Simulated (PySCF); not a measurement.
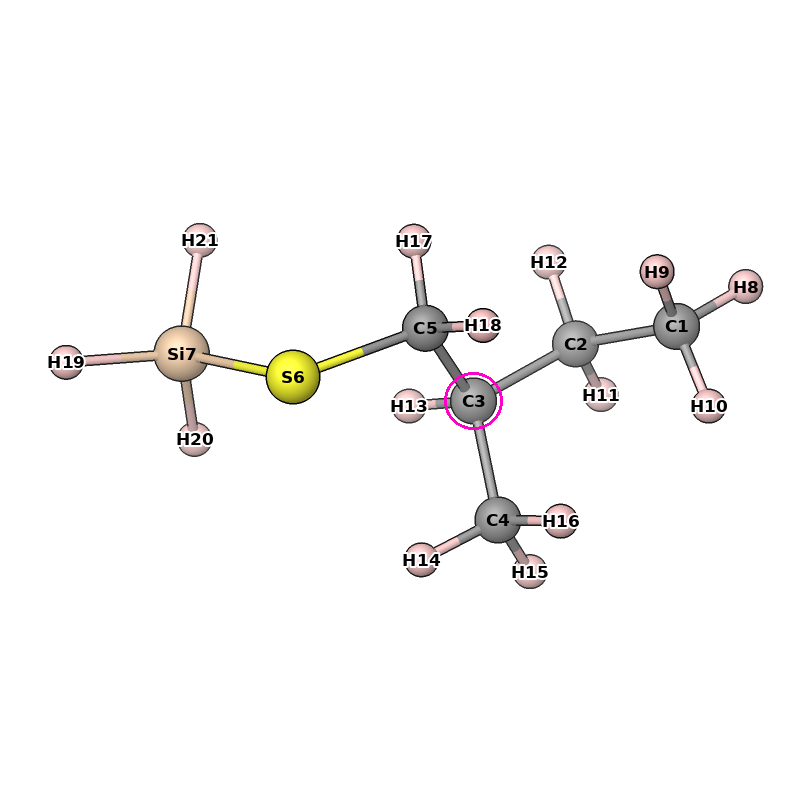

Distant atoms are faded towards the background colour. Circles mark the stereogenic atoms. The geometry was computed by an optimisation with PBE0-D3(BJ)/def2-SVP. No frequency run is at hand to confirm it as a minimum.

Give the R/S and E/Z labels.

Answer. C3: R (priorities C5 > C2 > C4 > H13).

Timing: the PBE0-D3(BJ)/def2-SVP geometry optimisation behind this took 6 min of wall time on one thread of Intel Xeon at 2.5 GHz. Shared host.
